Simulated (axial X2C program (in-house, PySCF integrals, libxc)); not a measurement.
**Relativistic diatomic calculation for AcH⁺**

AcH⁺. The reference is closed-shell AcH; the roots are the vertical energies to take an electron from it, which leaves states of AcH⁺. The distance is the PBE0 minimum at charge 0. Computed at this level: EOM-IP-CCSD, two-component X2C with atomic mean-field Coulomb and Gaunt terms, Ac dyall-cv3z, H dyall-v3z (cores contracted) (axial X2C program (in-house, PySCF integrals, libxc)).

Input file:
```
{"zs": [89, 1], "q": 1, "bas": ["dyall-cv3z", "dyall-v3z"], "r0": 2.18, "eom": "ip", "rq": 0, "thr": -2.0, "nmax": 95, "grid": [1, 0.96, 1.045, 0.92, 1.09, 1.15]}
```

The line is the task of a batch: nuclear charges, charge, bases, a first guess of the distance and further settings. This report covers the levels named above. The log is that of the reference distance 2.135 Å.

The run was one of a batch that the task file lists, launched with:
```bash
python <driver script> task.json out
```

Output:
```
two-component X2C + atomic mean field  HF
basis functions 219  fitting functions 1036  grid points 5065
iter        total energy     max residual
   1     -25725.523359881     6.10e+00
   2     -25725.831997096     2.41e-02
   3     -25725.833132847     2.35e-02
   4     -25725.833352247     3.76e-03
   5     -25725.833411299     4.07e-03
   6     -25725.833434895     1.89e-03
   7     -25725.833440102     3.98e-04
   8     -25725.833442889     5.10e-04
   9     -25725.833443682     3.88e-04
  10     -25725.833444048     8.11e-05
  11     -25725.833444126     5.74e-05
  12     -25725.833444134     1.81e-05
  13     -25725.833444135     2.19e-06
  14     -25725.833444136     3.47e-06
  15     -25725.833444136     1.32e-06
converged
one-electron -34982.54482779  Coulomb 9712.13442245  exact exchange -450.38158023  xc functional 0.00000000  nuclear repulsion 22.05937788  atomic mean-field constant -27.10083645
correlated 12  virtual 268  natural virtual 94  E(MP2) -0.231539025  MP2 remainder -0.013632986
iter   CCSD correlation   residual
   1     -0.229303947   1.23e-01
   2     -0.236605267   5.43e-02
   3     -0.237461965   2.33e-02
   4     -0.237429465   1.19e-02
   5     -0.237502961   5.98e-03
   6     -0.237546443   3.23e-03
   7     -0.237563186   1.71e-03
   8     -0.237571021   9.77e-04
   9     -0.237563053   5.99e-04
  10     -0.237565350   3.53e-04
  11     -0.237565864   1.42e-04
  12     -0.237567452   5.67e-05
  13     -0.237567496   2.88e-05
  14     -0.237567475   1.46e-05
  15     -0.237567471   6.67e-06
(T) -0.009274004704864435  T1 0.0334  D1 0.0763  max T2 0.124
EOM-IP-CCSD roots
2*Omega      energy/Eh   energy/eV  one-particle weight
    1       0.21805278      5.9335      0.973
    1       0.29467367      8.0185      0.000
    1       0.33096917      9.0061      0.015
    1       0.34510783      9.3909      0.908
    3       0.28083958      7.6420      0.000
    3       0.30208011      8.2200      0.000
    3       0.38028264     10.3480      0.001
    5       0.28873482      7.8569      0.000
```

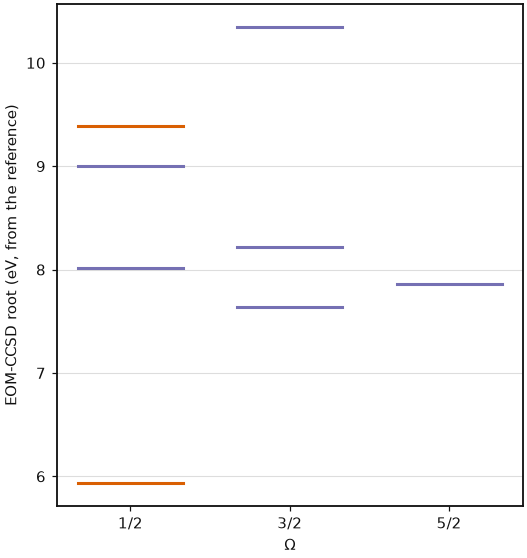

**Figure 1.** EOM-CCSD roots by Ω at 2.13 Å; roots whose one-particle weight is under 0.8 have the second colour. The lowest has Ω = 1/2 and lies at 5.934 eV, with one-particle weight 0.97. 6 of the 8 roots are less well described at this level.

Summary:

- outcome: converged
- HF energy of the reference AcH: −25725.83344 hartree
- MP2 energy of the reference AcH: −25726.06498 hartree
- CCSD energy of the reference AcH (with the MP2 share of the virtual spinors left out of the coupled-cluster step): −25726.08464 hartree
- CCSD(T) energy of the reference AcH: −25726.09392 hartree
- T1 diagnostic (spinor form; for a closed shell √2 times the usual value): 0.033
- hardware: 1 thread of Arm Neoverse V2, 24 GiB of memory available, shared host
- wall time: 6.9 s
- peak memory: 0.79 GiB
